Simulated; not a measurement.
# Structure: 1T-MnSTe monolayer

1T-MnSTe monolayer; a = 3.477 Å in the plane. Cell and atoms were relaxed with PBE with D3(BJ) dispersion.

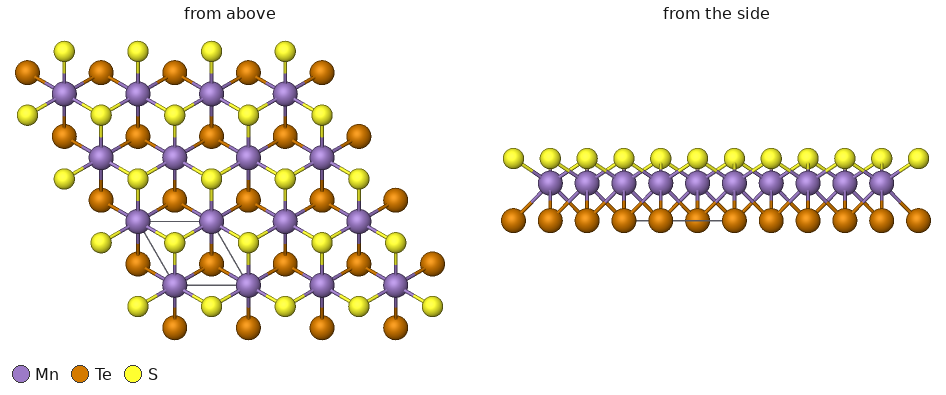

From bottom to top the planes hold Te, Mn, S, and the layer measures 2.93 Å from the lowest to the highest nuclei. Around each Mn lie three S and three Te, at the corners of a distorted octahedron, three at 2.32 Å and three at 2.67 Å. Seen from above, the upper and lower neighbours of Mn show at different places, turned by about 60°, which tells the octahedron from a prism.

Cost of the run (cell relaxation, PBE-D3(BJ), spin-polarised, MnTeS, 3 atoms, k-mesh 12×12×1, cutoff 420 eV): 77 s of wall time on 2 threads of Intel Xeon 6975P-C (Granite Rapids), shared host.
